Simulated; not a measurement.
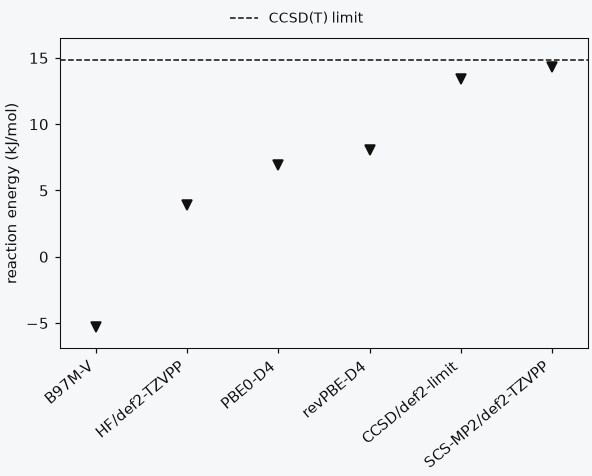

Electronic reaction energy of CH₇BGaNO (C[BH][Ga]([NH2])[OH]) + BH₂F (BF) → GaNH₄O ([NH2][GaH][OH]) + CH₅B₂F (CBBF) (SMILES in brackets) at several levels (functionals in def2-TZVPP unless a basis is named), isolated molecules at PBE0-D4 triple-zeta geometries, minima by their frequencies, no zero-point or thermal terms. The line is frozen-core CCSD(T) at the basis limit (MP2 extrapolated from triple and quadruple zeta, plus CCSD(T) less MP2 in a smaller set). The distance of SCS-MP2/def2-TZVPP to the limit includes basis error.

> Which level comes closest to the line (CCSD(T) limit), and which misses most?

Closest SCS-MP2/def2-TZVPP (14.3 kJ/mol), against 14.9 kJ/mol; farthest B97M-V (−5.3 kJ/mol).

> Give the values.

```tsv
level	kJ/mol	less CCSD(T) limit
B97M-V	−5.3	−20.2
HF/def2-TZVPP	3.9	−11.0
PBE0-D4	6.9	−7.9
revPBE-D4	8.1	−6.8
CCSD/def2-limit	13.4	−1.4
SCS-MP2/def2-TZVPP	14.3	−0.5
CCSD(T) limit	14.9	0.0
```

Known limits of this run: no scalar relativity up to krypton; outer-core shells are correlated without core-valence functions, which makes the correlated values less sure; one conformer of each flexible molecule.
